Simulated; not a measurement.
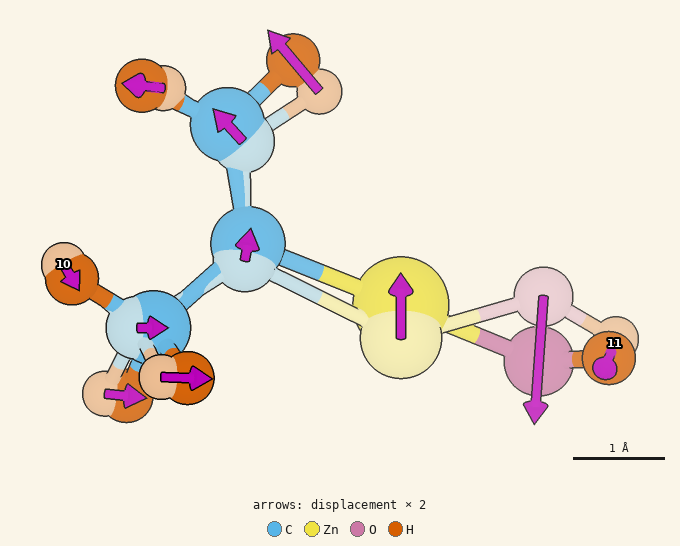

This is a relaxation of C₃H₆OZn. The starting structure is drawn faded, the final one solid; purple arrows show the displacements, 2 times their true length. The two geometries are superimposed by the best rigid fit.

The picture is a ball-and-stick view, seen at a tilt.

The start comes from GFN2-xTB.

Theory: RKS PBE0-D4/def2-TZVP.

Input
```yaml
crystal:
  periodic: [false, false, false]
  atoms:
    - {symbol: C, position_ang: [0.448940, 1.330600, -0.077020]}
    - {symbol: C, position_ang: [0.177890, 0.081740, 0.259200]}
    - {symbol: C, position_ang: [0.716400, -0.535770, 1.512480]}
    - {symbol: Zn, position_ang: [-0.982920, -0.869960, -1.041400]}
    - {symbol: O, position_ang: [-1.754470, -0.579260, -2.568960]}
    - {symbol: H, position_ang: [1.075560, 1.958550, 0.545980]}
    - {symbol: H, position_ang: [0.065660, 1.790470, -0.974730]}
    - {symbol: H, position_ang: [-0.096890, -0.832220, 2.172990]}
    - {symbol: H, position_ang: [1.299390, -1.426270, 1.284660]}
    - {symbol: H, position_ang: [1.353790, 0.173960, 2.040630]}
    - {symbol: H, position_ang: [-2.303340, -1.091840, -3.153840]}
basis:
  gaussian: {orbitals: def2-TZVP}
hamiltonian: {xc: pbe0, dispersion: d4}
relax: {f_tol: 0.005, max_steps: 150}
```

Launched with:
```bash
dft run in.yaml --threads 4 --pin off --events-out ev --progress --plain --max-ram 10444MiB
```

### Atoms of which element are displaced furthest, and by how much?

Oxygen: up to 0.77 Å, against 0.55 Å for hydrogen.

### Describe the change and its energy.

The largest move after the best rigid fit is that of O5, 0.77 Å. Largest moves by element: O 0.77 Å, H 0.55 Å, Zn 0.41 Å, C 0.26 Å. Near-neighbour distances that change, for instance: C2–Zn4 1.986 → 1.917 Å, Zn4–O5 1.736 → 1.778 Å, C1–C2 1.321 → 1.333 Å, C1–H6 1.084 → 1.091 Å. Among the angles between lasting bonds that change: C2–Zn4–O5 139.1° → 176.3°, Zn4–O5–H11 135.0° → 116.7°, C1–C2–Zn4 114.0° → 118.6°. The energy falls by 38.4 kJ/mol in 32 accepted moves (42 points after the start). The largest force component goes from 1.3 to 0.0025 eV/Å. The line search rejected the trial steps at points 8, 12, 14, 16, 22, 25, 29, 31 and more of the run, counted from 0. The run took 2.3 min on 4 threads of Arm Neoverse V2, with other jobs on the host.
